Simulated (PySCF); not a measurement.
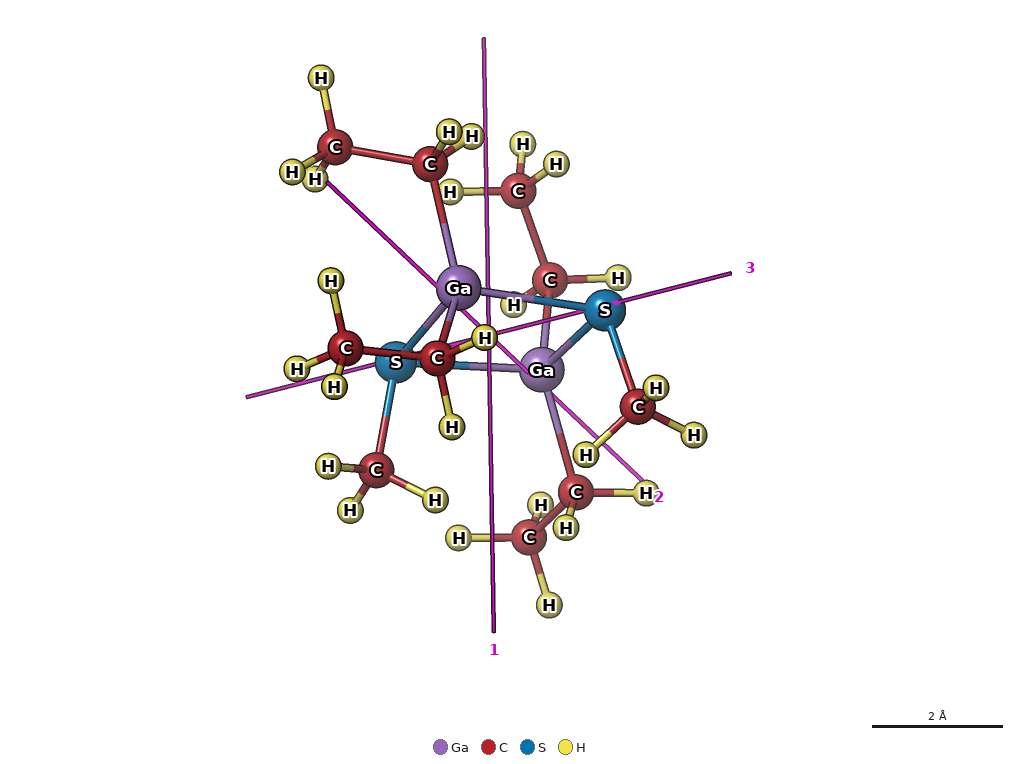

The three principal axes of inertia are drawn and numbered. Atoms fade into the background with distance from the viewer. The computed structure is the end point of a PBE0-D3(BJ)/def2-SVP optimisation. No frequency run is at hand to confirm it as a minimum. Masses are those of the most abundant isotopes; constants are for the rigid equilibrium geometry.

> Which line is the a axis (least moment of inertia), which b and which c?

a is line 2, b is line 1, c is line 3; the moments are 1032, 1752, 1933 u Å².

> What kind of rotor is it, and what are its rotational constants in MHz?

An asymmetric top (C1): A = 490, B = 289, C = 261 MHz. Ray's parameter κ is −0.76, nearer the prolate limit.

Time and hardware: the PBE0-D3(BJ)/def2-SVP geometry optimisation behind this (40 atoms in its input) took 14 min (wall time) on 2 threads of Intel Xeon 6975P-C, with a peak memory of 4.2 GiB. The host was shared, so the time is rough.
